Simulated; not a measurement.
Run report: Cd3F, single-point calculation

System: Cd3F (8 atoms in the cell).
Method: DFT, PBE, plane waves, PAW, no spin polarisation.

The structure was made by swapping elements on the sites of another compound; it need not be a known phase.

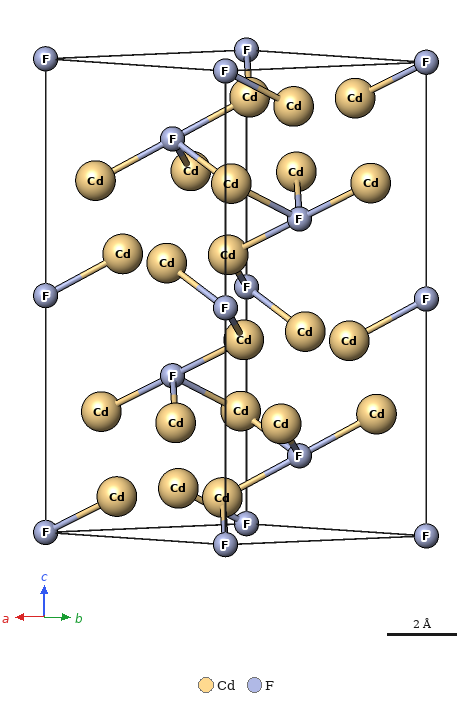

**Figure 1.** The structure as given in the input (ball-and-stick view of the cell 3 times as large as that of the calculation, set on its symmetry axes, seen at an oblique angle).

Input
```yaml
crystal:
  lattice:
    - [3.2260640152, 1.8625689276, 4.6344157364]
    - [-3.2260640152, 1.8625689276, 4.6344157364]
    - [0.0, -3.7251378551, 4.6344157364]
  atoms:
    - { symbol: Cd, position: [0.0271718006, 0.4728281994, 0.75] }
    - { symbol: Cd, position: [0.75, 0.0271718006, 0.4728281994] }
    - { symbol: Cd, position: [0.4728281994, 0.75, 0.0271718006] }
    - { symbol: Cd, position: [0.9728281994, 0.5271718006, 0.25] }
    - { symbol: Cd, position: [0.25, 0.9728281994, 0.5271718006] }
    - { symbol: Cd, position: [0.5271718006, 0.25, 0.9728281994] }
    - { symbol: F, position: [0.5, 0.5, 0.5] }
    - { symbol: F, position: [0.0, 0.0, 0.0] }
basis:
  ecutwfc: 420
kpoints:
  mp_grid: { grid: [6, 6, 6], shift: [0.5, 0.5, 0.5] }
hamiltonian:
  xc: pbe
scf:
  occupations: { method: gaussian, width: 0.1 }
  n_extra_bands: 2
output:
  forces: true
  eigenvalues: true
  stress: true
```

Command:
```bash
dft run input.yaml --threads 1 --pin off --max-ram 2560MiB --backend cpu --events-out ev --progress --plain --runs-dir out
```

The program's output
```
scf.n_extra_bands = 2 over 67 filled bands (N_el = 134.0): the run solves 69 bands
Engine: dft, aarch64-unknown-linux-gnu
Pseudopotentials: kind: paw
Pseudopotential: Cd, paw, valence charge 20, recommended cutoff 420 eV (normal), Cd.paw
Pseudopotential: F, paw, valence charge 7, recommended cutoff 420 eV (normal), F.paw
Functional definition: PBE
  parameter kappa = 0.804
  parameter beta = 0.06672455060314922
  exchange = pbe_x(kappa = kappa, mu = beta*pi^2/3)
  correlation = pbe_c(beta = beta)
Crystal: 8 atoms, lattice volume = 167.083 Å³
Basis set: ecut = 420 eV, 3279 PW (Γ), exchange–correlation on 80×80×80 points (8 copies of the dense FFT grid, shifted against one another)
Bands: 69, of which v1, the nominal top of the filled ones, is band 67 counted from 1 (66 counted from 0)
Symmetry: 12 space group operations
Space group: R-3c (ITA 167), of the structure as read, at distance tolerance 5.5e-5 Å
k-points: 28 of 216
Non-local potential: Cd, projectors of the file, l = 0: 3, l = 1: 2, l = 2: 2, l = 3: 1
Non-local potential: F, projectors of the file, l = 0: 2, l = 1: 2, l = 2: 1
PAW form: soft (Blöchl's): semilocal exchange-correlation on the pseudo side does not see the compensation charge
PAW one-centre angular grid: Cd, 590 points (default); XC on 64 Gauss nodes
PAW one-centre angular grid: F, 110 points (default); XC on 64 Gauss nodes
Initial density: superposition of atomic densities (neutral atoms: chi_scale 0, normalization atom), corrected by the library's trained network
Initial wavefunctions: pseudopotential atomic-orbital guess
Functional: x = pbe(κ = 0.804, μ = 0.2195149727645171), c = pbe(β = 0.06672455060314922)
SCF iter   1: F=—  HF=-51142.945748 eV  |F-HF|=—  |Δ(HF+E_count)|=         —  Δρ=1.79e-3  dr2=2.79e-3  ethr=1.77e-3  ⟨swp⟩=5.0  Hψ=6386  notcnv=0
preconditioner: auto → Kerker (q_TF=auto, 2.630 Å⁻¹)  [metal: Δε(μ)=0.030 eV  Ē_g=8.994 eV  σ=0.100 eV  W_gap=0.17  n_scr=56 (ndim 8)  ℏωp=26.6 eV  f_vac=0.008  D(μ)=1.79/eV (n_scr^D=8)]
SCF iter   2: F=—  HF=-51142.948193 eV  |F-HF|=—  |Δ(HF+E_count)|=   2.45e-3  Δρ=7.77e-4  dr2=5.89e-4  ethr=2.08e-6  ⟨swp⟩=2.0  Hψ=3725  notcnv=0
SCF iter   3: F=—  HF=-51142.948656 eV  |F-HF|=—  |Δ(HF+E_count)|=   4.63e-4  Δρ=4.03e-4  dr2=2.28e-4  ethr=4.39e-7  ⟨swp⟩=2.0  Hψ=3136  notcnv=0
SCF iter   4: F=—  HF=-51142.948844 eV  |F-HF|=—  |Δ(HF+E_count)|=   1.88e-4  Δρ=1.14e-4  dr2=2.06e-5  ethr=1.70e-7  ⟨swp⟩=2.0  Hψ=2244  notcnv=0
SCF iter   5: F=—  HF=-51142.948849 eV  |F-HF|=—  |Δ(HF+E_count)|=   5.10e-6  Δρ=4.45e-5  dr2=2.37e-6  ethr=1.54e-8  ⟨swp⟩=2.8  Hψ=3130  notcnv=0
SCF iter   6: F=—  HF=-51142.948850 eV  |F-HF|=—  |Δ(HF+E_count)|=   2.65e-7  Δρ=1.04e-5  dr2=1.66e-7  ethr=1.77e-9  ⟨swp⟩=2.0  Hψ=3600  notcnv=0
SCF iter   7: F=-51142.948850 eV  HF=-51142.948850 eV  |F-HF|=7.19e-9  |Δ(HF+E_count)|=   1.66e-7  Δρ=3.02e-6  dr2=1.88e-8  ethr=7.46e-11  ⟨swp⟩=4.0  Hψ=5867  notcnv=0
SCF 1 converged in 7 iterations: F = -51142.948850 eV  dr2 = 1.88e-8
  greatest PAW one-centre occupation: 1.000 electrons in one spin orbital (limit 2), on the Cd atom at site 5 (counted from 0), in its partial waves of l = 0
SCF converged after 7 iterations
Free energy (F): -51142.948850 eV
Harris-Foulkes:  -51142.948850 eV  (|F-HF|=7.19e-9)
Internal energy: -51142.939871 eV  (E = F + TS)
E sigma→0 (E₀):  -51142.944360 eV
Entropy (-TS):   -0.008979 eV (-1.122 meV/atom)
Fermi energy:    11.211724 eV
--- Per-component energies (eV) ---
  E_band       = -2714.323866
  E_kinetic    = 3439.971337
  E_local      = -20204.417492  (includes V_loc(G=0)·N_el)
  E_nonlocal   = 342.379634
  E_hartree    = 9305.258488
  E_xc         = -1218.585995
  E_vxc        = -1532.199474  (∫ρ·V_xc dr)
  E_paw        = -24897.854005  (= ΣΔE_a)
  E_vpaw       = -3370.584185  (= ΣTr[D̂ρ^β])
  E_aug_tail   = 0.004175  (compensation charges beyond the density's cutoff)
  E_ewald      = -17909.696014
  E_smearing   = -0.008979  (= −TS)
  E_closure    = 0.000000  (closes the sum)
  Σ components = -51142.948850   (vs F -51142.948850, Δ=0.00e0)
--- Forces (eV/Å), atoms counted from 1 ---
  atom   1  Cd    -0.01233821    -0.00000000     0.00000000
  atom   2  Cd     0.00616911    -0.01068521     0.00000000
  atom   3  Cd     0.00616911     0.01068521    -0.00000000
  atom   4  Cd     0.01233821     0.00000000    -0.00000000
  atom   5  Cd    -0.00616911     0.01068521    -0.00000000
  atom   6  Cd    -0.00616911    -0.01068521     0.00000000
  atom   7  F      0.00000000     0.00000000     0.00000000
  atom   8  F      0.00000000     0.00000000     0.00000000
  max |Σ_I F_I| component: 3.30e-17 eV/Å
--- Stress (GPa, compression-positive) ---
       -0.007412       0.000000      -0.000000
        0.000000      -0.007412      -0.000000
       -0.000000      -0.000000      -0.052108
  P = ⅓ Tr σ = -0.0223 GPa (-0.223 kbar)
--- Band table (eV; the first three rows and the last of 28) ---
  k-point 0: bands = ["-91.4350", "-91.4337", "-91.4337", "-91.4325", "-91.4322", "-91.4322", "-52.5179", "-52.5149", "-52.5149", "-52.5117", "-52.5068", "-52.4993", "-52.4993", "-52.4961", "-52.4961", "-52.4910", "-52.4910", "-52.4877", "-52.4712", "-52.4712", "-52.4695", "-52.4665", "-52.4665", "-52.4632", "-11.8788", "-11.8597", "2.0507", "2.0507", "2.0998", "2.1053", "2.2147", "2.3094", "2.3094", "2.3748", "2.3748", "2.4143", "2.5070", "2.5070", "2.5537", "2.5537", "2.5654", "2.6519", "2.6519", "2.7502", "2.8646", "2.8646", "2.9144", "2.9503", "2.9875", "2.9875", "3.0110", "3.0329", "3.0329", "3.1211", "3.1591", "3.1591", "4.5762", "5.9065", "5.9065", "6.4862", "6.5273", "6.5273", "6.7706", "9.6375", "9.6375", "9.7477", "11.3937", "12.1317", "12.1317"]
  k-point 1: bands = ["-91.4349", "-91.4338", "-91.4335", "-91.4326", "-91.4324", "-91.4322", "-52.5169", "-52.5150", "-52.5128", "-52.5103", "-52.5075", "-52.4989", "-52.4985", "-52.4966", "-52.4962", "-52.4930", "-52.4908", "-52.4888", "-52.4712", "-52.4711", "-52.4695", "-52.4677", "-52.4662", "-52.4636", "-11.8768", "-11.8612", "2.0465", "2.0651", "2.1246", "2.1557", "2.2346", "2.3009", "2.3576", "2.3603", "2.3906", "2.4143", "2.4637", "2.4944", "2.5214", "2.5631", "2.5880", "2.6759", "2.7055", "2.7086", "2.8050", "2.8383", "2.9229", "2.9489", "2.9592", "2.9871", "3.0024", "3.0412", "3.0417", "3.0922", "3.1679", "3.1857", "4.6802", "5.7380", "5.9969", "6.3949", "6.4444", "6.6177", "6.7974", "8.6694", "9.8551", "10.2261", "11.2753", "11.8496", "12.0528"]
  k-point 2: bands = ["-91.4346", "-91.4341", "-91.4332", "-91.4329", "-91.4324", "-91.4322", "-52.5162", "-52.5155", "-52.5113", "-52.5090", "-52.5050", "-52.4986", "-52.4979", "-52.4975", "-52.4964", "-52.4962", "-52.4905", "-52.4901", "-52.4709", "-52.4709", "-52.4698", "-52.4692", "-52.4655", "-52.4642", "-11.8726", "-11.8646", "2.0392", "2.0496", "2.1988", "2.2185", "2.2440", "2.2546", "2.3040", "2.3192", "2.4032", "2.4245", "2.5118", "2.5236", "2.5537", "2.5833", "2.6059", "2.6412", "2.7385", "2.7410", "2.7920", "2.8375", "2.8824", "2.9308", "2.9620", "2.9652", "2.9882", "3.0108", "3.0419", "3.0440", "3.1932", "3.2079", "4.8968", "5.4183", "6.1261", "6.1961", "6.4071", "6.6155", "7.0995", "7.9718", "10.2788", "10.3849", "10.6328", "11.3959", "12.0296"]
  k-point 27: bands = ["-91.4339", "-91.4338", "-91.4332", "-91.4330", "-91.4328", "-91.4327", "-52.5099", "-52.5097", "-52.5059", "-52.5053", "-52.5053", "-52.5001", "-52.4997", "-52.4996", "-52.4974", "-52.4966", "-52.4950", "-52.4945", "-52.4711", "-52.4708", "-52.4704", "-52.4702", "-52.4668", "-52.4664", "-11.8688", "-11.8675", "2.1572", "2.2105", "2.2627", "2.2782", "2.3238", "2.3446", "2.3529", "2.3776", "2.3983", "2.4270", "2.4520", "2.4739", "2.5526", "2.6037", "2.6227", "2.6567", "2.6941", "2.7085", "2.7920", "2.8226", "2.8409", "2.8970", "2.9384", "2.9542", "2.9645", "3.0122", "3.0149", "3.0221", "3.0332", "3.0516", "5.4034", "5.4060", "5.8395", "6.1101", "6.1959", "6.3913", "7.5068", "7.6864", "9.4129", "10.1424", "10.2194", "10.8986", "12.6359"]
```

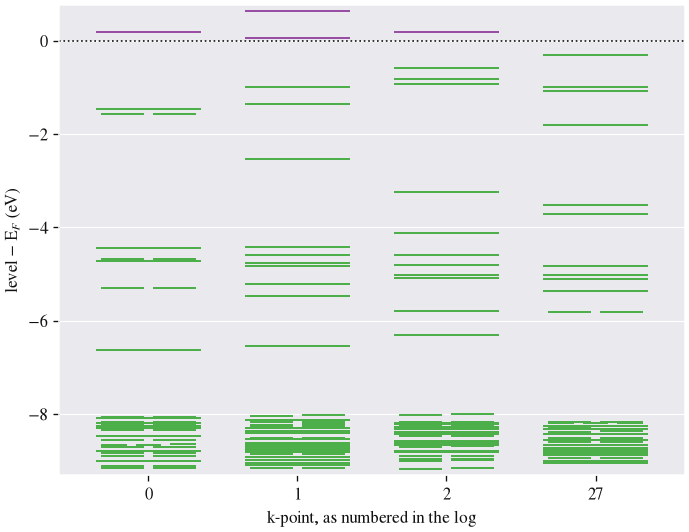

**Figure 2.** Kohn–Sham levels near the Fermi level (dotted) at the few k-points that the log prints; levels within 0.02 eV of each other stand side by side. The system is metallic on the full mesh.

Results in brief

```tsv
quantity	value
outcome	converged
space group (tolerance 0.01 Å)	R-3c (167)
electrons treated	134
free energy	−51142.9488 eV
Fermi energy	11.212 eV
gap on the k-point mesh	none (metallic)
pressure	−0.02 GPa
largest force (length of the vector)	0.012 eV/Å
hardware	1 thread of Arm Neoverse V2, 24 GiB of memory available, shared host
wall time	16 s
peak memory	0.53 GiB
```

Settings chosen away from the usual ones: kpoints.mp_grid.shift set to [0.5, 0.5, 0.5]; scf.n_extra_bands set to 2.
